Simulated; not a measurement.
# Layer-resolved density of states of 1T-FeI₂ bilayer

The density of states of 1T-FeI₂ bilayer, projected onto the atoms of each layer (PBE-D3(BJ), 18 × 18 k-points in the plane). Symbols along the top name the layers, the dashed line is the Fermi level. The brightest or darkest 1 % of values share one colour.

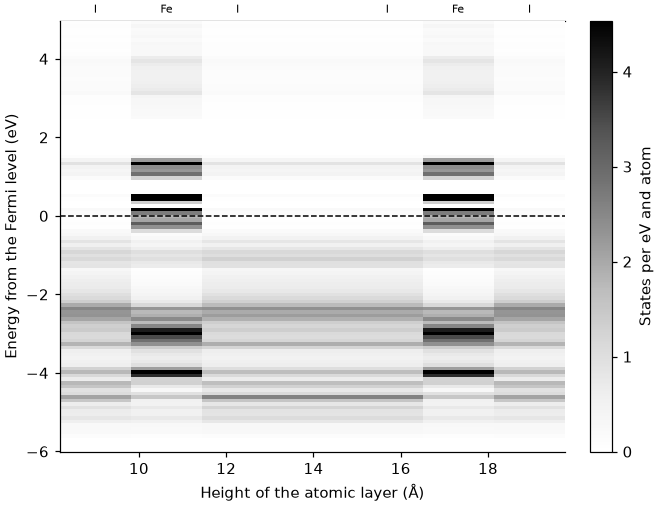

Within 1 eV of the Fermi level the Fe layers at 10.6 and 17.3 Å have the most states, 1.59 per eV and atom, and the I layers at 9.0, 12.3, 15.7 and 18.9 Å the fewest, 0.25. Spin–orbit coupling is left out. The sheet is a model: the run doesn't tell whether it can be made.

Unless a measurement is named, the values are calculated.

Measured cost: 98 s on 4 threads of AMD EPYC 9R14 (Zen 4), shared host (SCF, bands and DOS, PBE-D3(BJ), spin-polarised, FeI2, 6 atoms, k-mesh 18×18×1, cutoff 420 eV).
